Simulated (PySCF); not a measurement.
C$_{2}$H$_{4}$CuNO (SMILES CC#[N]->[Cu][OH])

```xyz
9

Cu    0.0201    0.0026   -2.1966
N    -0.0112    0.0668   -0.3723
C    -0.0271    0.0987    0.7839
C    -0.0506    0.1342    2.2303
H    -0.6108    1.0158    2.5747
H     0.9745    0.1862    2.6252
H    -0.5389   -0.7706    2.6211
O     0.0167    0.0131   -3.9724
H     0.3602   -0.8163   -4.3196
```

Geometry: PBE0-D3(BJ)/def2-SVP.

The calculation used B3LYP/def2-SVPD, SCF density, gas phase (PySCF).

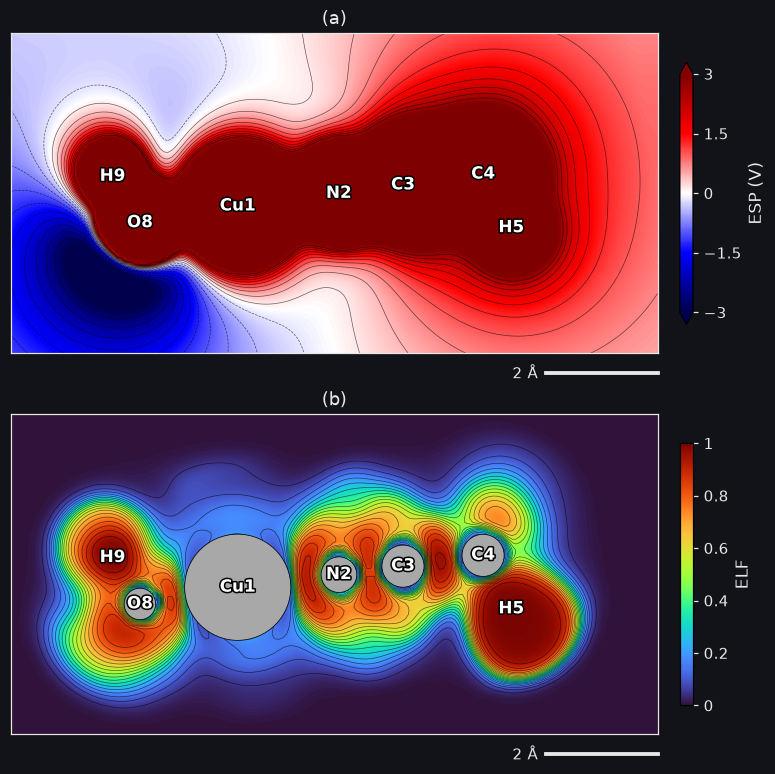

Figure 1. (a) molecular electrostatic potential; (b) electron localisation function on the plane of atoms Cu1, O8 and H9. Grey discs cover the atomic cores in the ELF map.

Question: Describe what can be read from this map.

Answer: Atoms in the plane: Cu, N, C, H and O. C–N (1.16 Å): the ELF peaks at about 0.85 between the atoms (a multiple bond). C–C (1.45 Å): the ELF peaks at about 0.95 between the atoms (localised, covalent bonding). Cu–O (1.78 Å): the ELF peaks at about 0.85 in the valence shell of O, 0.6 Å from its nucleus, and is about 0.15 at the midpoint. Cu–N (1.83 Å): the ELF peaks at about 0.95 in the valence shell of N, 0.6 Å from its nucleus, and is about 0.15 at the midpoint. O–H (0.96 Å): the ELF climbs to about 1 towards the hydrogen, as it does in any bond to H: an ordinary covalent bond to hydrogen. In this plane, outside the dense part of the molecule, the potential is most negative (−3.8 V) near O8.

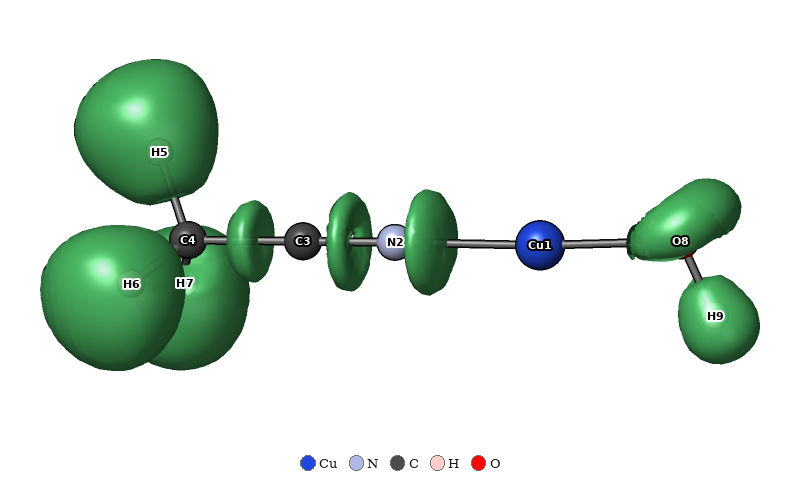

Figure 2. Isosurface of the ELF at 0.85 (green), seen at a tilt. Core shells and regions of very low density are left out.

Question: Identify the bonds, lone pairs and shells in this picture.

Answer: At this value the surface marks out one region between bonded C–C atoms (shared pairs), one region between bonded C–N atoms (shared pairs), four regions around hydrogen nuclei, one lobe of the valence shell of N pointing towards Cu and one lobe on O, pointing away from the bonds (lone pairs, which may merge into one lobe).

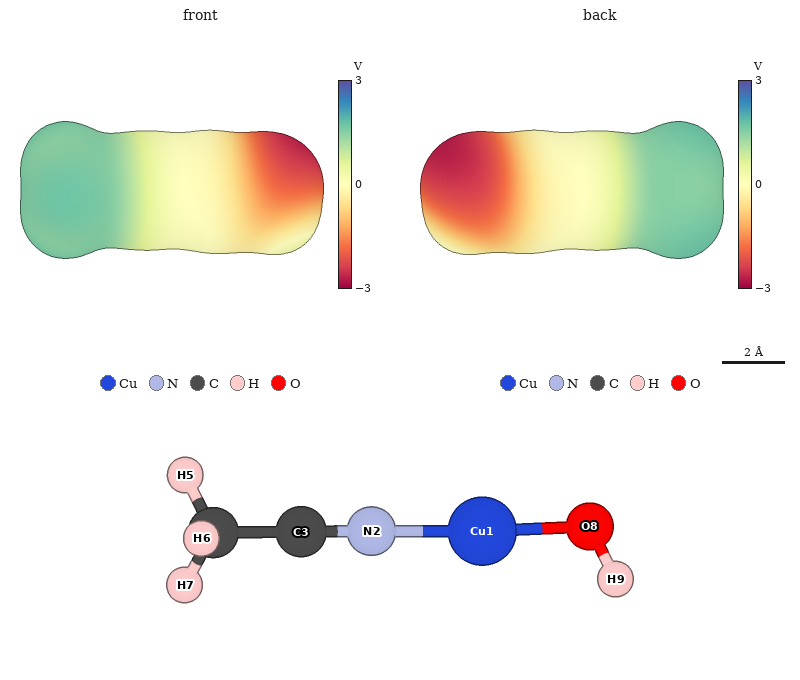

Figure 3. The molecular electrostatic potential painted on the density surface at 0.001 e/bohr³, seen from the front and from behind; the colour scale runs from red (negative) to blue (positive). The bare structure is drawn below in the same view.

Question: Where is the surface potential most negative and most positive?

Answer: The most negative region (about −2.7 V) lies over O8, the most positive (about +1.7 V) over H5, H6 and H7. O8 is a likely acceptor of a hydrogen bond.

Question: What dipole moment does the calculation give?

Answer: Its dipole moment is 9.56 D.

The TDDFT B3LYP/def2-SVPD run behind this (9 atoms in its input) took 52 s (wall time) on one thread of Arm Neoverse V2, with a peak memory of 0.69 GiB. The host was shared with other jobs, which can slow a run.
